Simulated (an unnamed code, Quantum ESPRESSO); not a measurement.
# Ballistic transmission: 5 layers of LiF(001) between Ag(100) leads, part 2 of 4

Aim: the zero-bias transmission with pwcond for this junction: 5 layers of LiF(001) between Ag(100) leads.

Quantum ESPRESSO 7.5; plane-wave DFT, PBE, GBRV ultrasoft pseudopotentials; cross-check by the unnamed code with PAW datasets.

So far. Step 2 (Self-consistent run): The run needed 48 iterations to bring the estimated error under 1e-07 Ry; the largest force on any atom, held or free, is 0.41 eV/Å.

**3. The open system**

Level of this step: transmission by pwcond, lead and junction from one cell; plane-wave DFT, PBE, GBRV ultrasoft pseudopotentials (Quantum ESPRESSO).

prefixt takes both regions from one run: the lead from 0 to bdl, the scattering region from bdl to bds (units of alat). ikind = 1 puts the same lead on both sides. The program's T_tot counts both spins in a run without spin; the tables below give T per spin.

cond.in

```
&inputcond
  outdir = './out'
  prefixt = 'scf'
  tran_file = 'cond.dat'
  bdl = 2.8284271247
  bds = 15.8119299504
  ikind = 1
  ewind = 4.0
  epsproj = 1e-05
  nz1 = 7
  energy0 = 0.4
  denergy = -0.4
/
28
  0.00000000 0.00000000 0.00694444
  0.00000000 0.08333333 0.02777778
  0.00000000 0.16666667 0.02777778
  0.00000000 0.25000000 0.02777778
  0.00000000 0.33333333 0.02777778
  0.00000000 0.41666667 0.02777778
  0.00000000 0.50000000 0.01388889
  0.08333333 0.08333333 0.02777778
  0.08333333 0.16666667 0.05555556
  0.08333333 0.25000000 0.05555556
  0.08333333 0.33333333 0.05555556
  0.08333333 0.41666667 0.05555556
  0.08333333 0.50000000 0.02777778
  0.16666667 0.16666667 0.02777778
  0.16666667 0.25000000 0.05555556
  0.16666667 0.33333333 0.05555556
  0.16666667 0.41666667 0.05555556
  0.16666667 0.50000000 0.02777778
  0.25000000 0.25000000 0.02777778
  0.25000000 0.33333333 0.05555556
  0.25000000 0.41666667 0.05555556
  0.25000000 0.50000000 0.02777778
  0.33333333 0.33333333 0.02777778
  0.33333333 0.41666667 0.05555556
  0.33333333 0.50000000 0.02777778
  0.41666667 0.41666667 0.02777778
  0.41666667 0.50000000 0.02777778
  0.50000000 0.50000000 0.00694444
3
```

Run with:

```bash
> OMP_NUM_THREADS=1 mpirun -n 4 pwcond.x -in cond.in > cond.out
```

The program printed:

```text
[banner, memory and clock lines left out]
Program PWCOND v.7.5 starts

          URL

     ./out/scf.save/

     IMPORTANT: XC functional enforced from input :
     Exchange-correlation= PBE
                           (   1   4   3   4   0   0   0)
     Any further DFT definition will be discarded
     Please, verify this is what you really want

     Reading collected, re-writing distributed wavefunctions

===== INPUT FILE containing all the regions =====

     GEOMETRY:

     lattice parameter (alat)  =       5.5454  a.u.
     the volume                =    2696.3780 (a.u.)^3
     the cross section         =      30.7513 (a.u.)^2
     l of the unit cell        =      15.8119 (alat)
     number of atoms/cell      =           27
     number of atomic types    =            3

     crystal axes: (cart. coord. in units of alat)
               a(1) = (  1.0000  0.0000  0.0000 )
               a(2) = (  0.0000  1.0000  0.0000 )
               a(3) = (  0.0000  0.0000 15.8119 )

   Cartesian axes

     site n.     atom                  positions (alat units)
          1        Ag     tau(  1)=(  0.0000  0.0000 15.8119  )
          2        Ag     tau(  2)=(  0.5000  0.5000  0.7071  )
          3        Ag     tau(  3)=(  0.0000  0.0000  1.4142  )
          4        Ag     tau(  4)=(  0.5000  0.5000  2.1213  )
          5        Ag     tau(  5)=(  0.0000  0.0000  2.8284  )
          6        Ag     tau(  6)=(  0.5000  0.5000  3.5355  )
          7        Ag     tau(  7)=(  0.0000  0.0000  4.2426  )
          8        Ag     tau(  8)=(  0.5000  0.5000  4.9497  )
          9        F      tau(  9)=(  0.5000  0.5000  5.8358  )
         10        Li     tau( 10)=(  0.0000  0.0000  5.8358  )
         11        F      tau( 11)=(  0.0000  0.0000  6.5173  )
         12        Li     tau( 12)=(  0.5000  0.5000  6.5173  )
         13        F      tau( 13)=(  0.5000  0.5000  7.1989  )
         14        Li     tau( 14)=(  0.0000  0.0000  7.1989  )
         15        F      tau( 15)=(  0.0000  0.0000  7.8804  )
         16        Li     tau( 16)=(  0.5000  0.5000  7.8804  )
         17        F      tau( 17)=(  0.5000  0.5000  8.5620  )
         18        Li     tau( 18)=(  0.0000  0.0000  8.5620  )
         19        Ag     tau( 19)=(  0.5000  0.5000  9.4480  )
         20        Ag     tau( 20)=(  0.0000  0.0000 10.1551  )
         21        Ag     tau( 21)=(  0.5000  0.5000 10.8622  )
         22        Ag     tau( 22)=(  0.0000  0.0000 11.5693  )
         23        Ag     tau( 23)=(  0.5000  0.5000 12.2764  )
         24        Ag     tau( 24)=(  0.0000  0.0000 12.9835  )
         25        Ag     tau( 25)=(  0.5000  0.5000 13.6906  )
         26        Ag     tau( 26)=(  0.0000  0.0000 14.3977  )
         27        Ag     tau( 27)=(  0.5000  0.5000 15.1048  )

     nr1s                      =           24
     nr2s                      =           24
     nr3s                      =          360
     nr1sx                     =           24
     nr2sx                     =           24
     nr3sx                     =          360
     nr1                       =           25
     nr2                       =           25
     nr3                       =          400
     nr1x                      =           25
     nr2x                      =           25
     nr3x                      =          400

 _______________________________
  Radii of nonlocal spheres:

     type       ibeta     ang. mom.          radius (alat units)
       Ag         1         0                    0.3125
       Ag         2         0                    0.3125
       Ag         3         1                    0.3125
       Ag         4         1                    0.3125
       Ag         5         2                    0.3125
       Ag         6         2                    0.3125
       F          1         0                    0.2546
       F          2         0                    0.2546
       F          3         1                    0.2546
       F          4         1                    0.2546
       Li         1         0                    0.3636
       Li         2         0                    0.3636
       Li         3         0                    0.3636
       Li         4         1                    0.3636
       Li         5         1                    0.3636
----- General information -----

--- T calc. with identical leads (ikind=1) ---

     nrx                       =           24
     nry                       =           24
     nz1                       =            7

     energy0               =         4.0E-01
     denergy               =        -4.0E-01
     nenergy               =          3
     ecut2d                =         4.0E+01
     ewind                 =         4.0E+00
     epsproj               =         1.0E-05

     number of k_|| points=   28
                       cryst. coord.
        k(    1) = (   0.0000000   0.0000000), wk =   0.0069444
        k(    2) = (   0.0000000   0.0833333), wk =   0.0277778
        k(    3) = (   0.0000000   0.1666667), wk =   0.0277778
        k(    4) = (   0.0000000   0.2500000), wk =   0.0277778
        k(    5) = (   0.0000000   0.3333333), wk =   0.0277778
        k(    6) = (   0.0000000   0.4166667), wk =   0.0277778
        k(    7) = (   0.0000000   0.5000000), wk =   0.0138889
        k(    8) = (   0.0833333   0.0833333), wk =   0.0277778
        k(    9) = (   0.0833333   0.1666667), wk =   0.0555556
        k(   10) = (   0.0833333   0.2500000), wk =   0.0555556
        k(   11) = (   0.0833333   0.3333333), wk =   0.0555556
        k(   12) = (   0.0833333   0.4166667), wk =   0.0555556
        k(   13) = (   0.0833333   0.5000000), wk =   0.0277778
        k(   14) = (   0.1666667   0.1666667), wk =   0.0277778
        k(   15) = (   0.1666667   0.2500000), wk =   0.0555556
        k(   16) = (   0.1666667   0.3333333), wk =   0.0555556
        k(   17) = (   0.1666667   0.4166667), wk =   0.0555556
        k(   18) = (   0.1666667   0.5000000), wk =   0.0277778
        k(   19) = (   0.2500000   0.2500000), wk =   0.0277778
        k(   20) = (   0.2500000   0.3333333), wk =   0.0555556
        k(   21) = (   0.2500000   0.4166667), wk =   0.0555556
        k(   22) = (   0.2500000   0.5000000), wk =   0.0277778
        k(   23) = (   0.3333333   0.3333333), wk =   0.0277778
        k(   24) = (   0.3333333   0.4166667), wk =   0.0555556
        k(   25) = (   0.3333333   0.5000000), wk =   0.0277778
        k(   26) = (   0.4166667   0.4166667), wk =   0.0277778
        k(   27) = (   0.4166667   0.5000000), wk =   0.0277778
        k(   28) = (   0.5000000   0.5000000), wk =   0.0069444
----- Information about left/right lead -----

[...]
282        1       6        2        4   taunew( 282)=(  0.5000  0.5000 10.8622)
      283        1       6        2        5   taunew( 283)=(  0.5000  0.5000 10.8622)
      284        1       1        0        1   taunew( 284)=(  0.0000  0.0000 11.5693)
      285        1       2        0        1   taunew( 285)=(  0.0000  0.0000 11.5693)
      286        1       3        1        1   taunew( 286)=(  0.0000  0.0000 11.5693)
      287        1       3        1        2   taunew( 287)=(  0.0000  0.0000 11.5693)
      288        1       3        1        3   taunew( 288)=(  0.0000  0.0000 11.5693)
      289        1       4        1        1   taunew( 289)=(  0.0000  0.0000 11.5693)
      290        1       4        1        2   taunew( 290)=(  0.0000  0.0000 11.5693)
      291        1       4        1        3   taunew( 291)=(  0.0000  0.0000 11.5693)
      292        1       5        2        1   taunew( 292)=(  0.0000  0.0000 11.5693)
      293        1       5        2        2   taunew( 293)=(  0.0000  0.0000 11.5693)
      294        1       5        2        3   taunew( 294)=(  0.0000  0.0000 11.5693)
      295        1       5        2        4   taunew( 295)=(  0.0000  0.0000 11.5693)
      296        1       5        2        5   taunew( 296)=(  0.0000  0.0000 11.5693)
      297        1       6        2        1   taunew( 297)=(  0.0000  0.0000 11.5693)
      298        1       6        2        2   taunew( 298)=(  0.0000  0.0000 11.5693)
      299        1       6        2        3   taunew( 299)=(  0.0000  0.0000 11.5693)
      300        1       6        2        4   taunew( 300)=(  0.0000  0.0000 11.5693)
      301        1       6        2        5   taunew( 301)=(  0.0000  0.0000 11.5693)
      302        1       1        0        1   taunew( 302)=(  0.5000  0.5000 12.2764)
      303        1       2        0        1   taunew( 303)=(  0.5000  0.5000 12.2764)
      304        1       3        1        1   taunew( 304)=(  0.5000  0.5000 12.2764)
      305        1       3        1        2   taunew( 305)=(  0.5000  0.5000 12.2764)
      306        1       3        1        3   taunew( 306)=(  0.5000  0.5000 12.2764)
      307        1       4        1        1   taunew( 307)=(  0.5000  0.5000 12.2764)
      308        1       4        1        2   taunew( 308)=(  0.5000  0.5000 12.2764)
      309        1       4        1        3   taunew( 309)=(  0.5000  0.5000 12.2764)
      310        1       5        2        1   taunew( 310)=(  0.5000  0.5000 12.2764)
      311        1       5        2        2   taunew( 311)=(  0.5000  0.5000 12.2764)
      312        1       5        2        3   taunew( 312)=(  0.5000  0.5000 12.2764)
      313        1       5        2        4   taunew( 313)=(  0.5000  0.5000 12.2764)
      314        1       5        2        5   taunew( 314)=(  0.5000  0.5000 12.2764)
      315        1       6        2        1   taunew( 315)=(  0.5000  0.5000 12.2764)
      316        1       6        2        2   taunew( 316)=(  0.5000  0.5000 12.2764)
      317        1       6        2        3   taunew( 317)=(  0.5000  0.5000 12.2764)
      318        1       6        2        4   taunew( 318)=(  0.5000  0.5000 12.2764)
      319        1       6        2        5   taunew( 319)=(  0.5000  0.5000 12.2764)
      320        1       1        0        1   taunew( 320)=(  0.0000  0.0000 12.9835)
      321        1       2        0        1   taunew( 321)=(  0.0000  0.0000 12.9835)
      322        1       3        1        1   taunew( 322)=(  0.0000  0.0000 12.9835)
      323        1       3        1        2   taunew( 323)=(  0.0000  0.0000 12.9835)
      324        1       3        1        3   taunew( 324)=(  0.0000  0.0000 12.9835)
      325        1       4        1        1   taunew( 325)=(  0.0000  0.0000 12.9835)
      326        1       4        1        2   taunew( 326)=(  0.0000  0.0000 12.9835)
      327        1       4        1        3   taunew( 327)=(  0.0000  0.0000 12.9835)
      328        1       5        2        1   taunew( 328)=(  0.0000  0.0000 12.9835)
      329        1       5        2        2   taunew( 329)=(  0.0000  0.0000 12.9835)
      330        1       5        2        3   taunew( 330)=(  0.0000  0.0000 12.9835)
      331        1       5        2        4   taunew( 331)=(  0.0000  0.0000 12.9835)
      332        1       5        2        5   taunew( 332)=(  0.0000  0.0000 12.9835)
      333        1       6        2        1   taunew( 333)=(  0.0000  0.0000 12.9835)
      334        1       6        2        2   taunew( 334)=(  0.0000  0.0000 12.9835)
      335        1       6        2        3   taunew( 335)=(  0.0000  0.0000 12.9835)
      336        1       6        2        4   taunew( 336)=(  0.0000  0.0000 12.9835)
      337        1       6        2        5   taunew( 337)=(  0.0000  0.0000 12.9835)
 ngper, shell number =           97          16
 ngper, n2d =           97          69
---  E-Ef =    0.4000000  k =    0.0000000   0.0000000
---  ie =          1  ik =          1
 Nchannels of the left tip =            1
 Right moving states:
   k1(2pi/a)   k2(2pi/a)   E-Ef (eV)
  -0.2937470  -0.0000048   0.4000000
 Left moving states:
   k1(2pi/a)   k2(2pi/a)   E-Ef (eV)
   0.2937470  -0.0000048   0.4000000

 to transmit
 Band j to band i transmissions and reflections:
    j         i     |T_ij|^2    |R_ij|^2

    1 -->     1     0.00000     1.00000
   Total T_j, R_j =    0.00000  1.00000

E-Ef(ev), T(x2 spins) =    0.4000000   0.0000028
---  E-Ef =    0.0000000  k =    0.0000000   0.0000000
---  ie =          2  ik =          1
 Nchannels of the left tip =            1
 Right moving states:
   k1(2pi/a)   k2(2pi/a)   E-Ef (eV)
  -0.3531604  -0.0000049   0.0000000
 Left moving states:
   k1(2pi/a)   k2(2pi/a)   E-Ef (eV)
   0.3531604  -0.0000049   0.0000000

 to transmit
 Band j to band i transmissions and reflections:
    j         i     |T_ij|^2    |R_ij|^2

    1 -->     1     0.00000     1.00000
   Total T_j, R_j =    0.00000  1.00000

E-Ef(ev), T(x2 spins) =    0.0000000   0.0000014
---  E-Ef =   -0.4000000  k =    0.0000000   0.0000000
---  ie =          3  ik =          1
 Nchannels of the left tip =            1
 Right moving states:
   k1(2pi/a)   k2(2pi/a)   E-Ef (eV)
  -0.4113517  -0.0000050  -0.4000000
 Left moving states:
   k1(2pi/a)   k2(2pi/a)   E-Ef (eV)
   0.4113518  -0.0000050  -0.4000000

 to transmit
 Band j to band i transmissions and reflections:
    j         i     |T_ij|^2    |R_ij|^2

    1 -->     1     0.00000     1.00000
   Total T_j, R_j =    0.00000  1.00000

E-Ef(ev), T(x2 spins) =   -0.4000000   0.0000008
 ngper, shell number =           97          54
 ngper, n2d =           97          70
[... further energies and points left out ...]
---  E-Ef =    0.4000000  k =    0.5000000   0.5000000
---  ie =          1  ik =         28
 Nchannels of the left tip =            0
 Right moving states:
   k1(2pi/a)   k2(2pi/a)   E-Ef (eV)
 Left moving states:
   k1(2pi/a)   k2(2pi/a)   E-Ef (eV)

 to transmit
          E-Ef(ev), T =    0.4000000   0.0000000
---  E-Ef =    0.0000000  k =    0.5000000   0.5000000
---  ie =          2  ik =         28
 Nchannels of the left tip =            0
 Right moving states:
   k1(2pi/a)   k2(2pi/a)   E-Ef (eV)
 Left moving states:
   k1(2pi/a)   k2(2pi/a)   E-Ef (eV)

 to transmit
          E-Ef(ev), T =    0.0000000   0.0000000
---  E-Ef =   -0.4000000  k =    0.5000000   0.5000000
---  ie =          3  ik =         28
 Nchannels of the left tip =            0
 Right moving states:
   k1(2pi/a)   k2(2pi/a)   E-Ef (eV)
 Left moving states:
   k1(2pi/a)   k2(2pi/a)   E-Ef (eV)

 to transmit
          E-Ef(ev), T =   -0.4000000   0.0000000
   T_tot     0.40000      0.23260E-06
   T_tot     0.00000      0.23653E-06
   T_tot    -0.40000      0.19702E-06

Note: The following floating-point exceptions are signalling: IEEE_UNDERFLOW_FLAG IEEE_DENORMAL
Note: The following floating-point exceptions are signalling: IEEE_UNDERFLOW_FLAG IEEE_DENORMAL
Note: The following floating-point exceptions are signalling: IEEE_UNDERFLOW_FLAG IEEE_DENORMAL
Note: The following floating-point exceptions are signalling: IEEE_UNDERFLOW_FLAG IEEE_DENORMAL
```

Read from the output:

| Property | Result |
| --- | --- |
| lead channels at the Fermi level, one spin | 0.9236 |
| transmission at the Fermi level, one spin | 1.18e-7 |
| conductance | 1.18e-7 G₀ |

Per spin; mean over the k mesh across the current. Open channels, zone mean against energy, zero at the Fermi level:

```csv
energy (eV),"open channels, zone mean"
-0.400,0.896
0.000,0.924
0.400,0.951
```

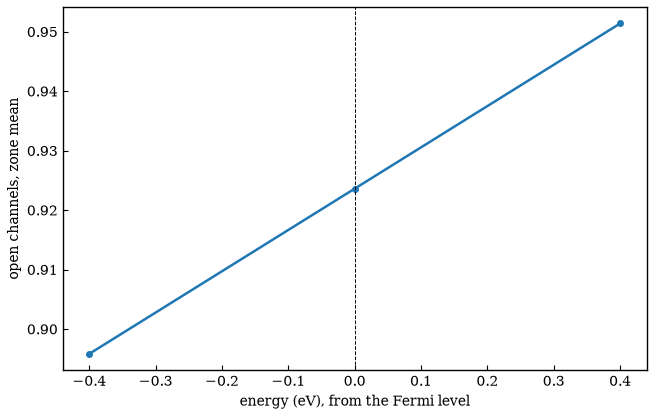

Open channels, zone mean against energy.

Per spin; mean over the k mesh across the current. Table of transmission, zone mean by energy, zero at the Fermi level:

```csv
energy (eV),"transmission, zone mean"
-0.400,9.9e-8
0.000,1.2e-7
0.400,1.2e-7
```

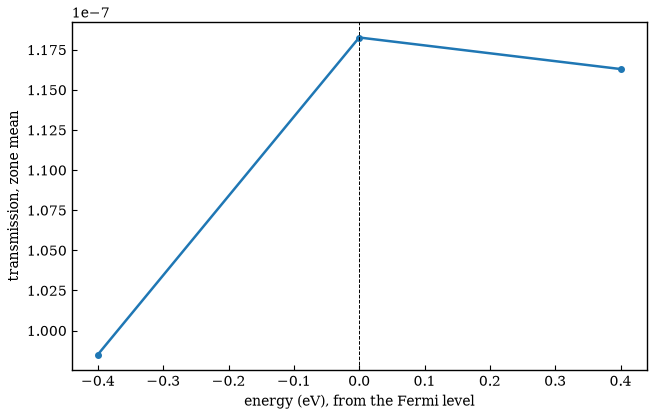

Transmission, zone mean, plotted against energy.

At 0.000 eV; k in fractions of b1, b2. Transmission by k point:

```csv
k1,k2,weight,t,channels
0,0,0.006944,7.00e-7,1
0,0.08333,0.02778,5.00e-8,1
0,0.1667,0.02778,2.00e-7,1
0,0.25,0.02778,0,1
0,0.3333,0.02778,5.00e-7,1
0,0.4167,0.02778,4.00e-7,1
0,0.5,0.01389,0,0
0.08333,0.08333,0.02778,0,1
0.08333,0.1667,0.05556,1.50e-7,1
0.08333,0.25,0.05556,0,1
0.08333,0.3333,0.05556,4.00e-7,1
0.08333,0.4167,0.05556,2.50e-7,1
0.08333,0.5,0.02778,6.00e-7,2
0.1667,0.1667,0.02778,0,1
0.1667,0.25,0.05556,5.00e-8,1
0.1667,0.3333,0.05556,2.00e-7,1
0.1667,0.4167,0.05556,5.00e-8,1
0.1667,0.5,0.02778,5.00e-8,2
0.25,0.25,0.02778,1.00e-7,1
0.25,0.3333,0.05556,5.00e-8,1
0.25,0.4167,0.05556,0,1
0.25,0.5,0.02778,0,0
0.3333,0.3333,0.02778,0,1
0.3333,0.4167,0.05556,0,1
0.3333,0.5,0.02778,0,0
0.4167,0.4167,0.02778,0,0
0.4167,0.5,0.02778,0,0
0.5,0.5,0.006944,0,0
```

At no point does T exceed the number of channels.

(Part 2 of 4 ends here.)

[Logs are printed without paths, hosts, clocks, repeated set-up lines and the standing remarks that a program may print on its own settings, such as how far it seeks lower states.]

[Hosts, paths, dates, database ids (printed as entryN), source tags and the programs' standing remarks are cut or masked in the printed files.]

[Maps of the electrostatic potential energy from the unnamed code leave out the sawtooth potential of an applied field or a dipole correction, so their vacuum need not be flat; planar profiles and work functions include it.]
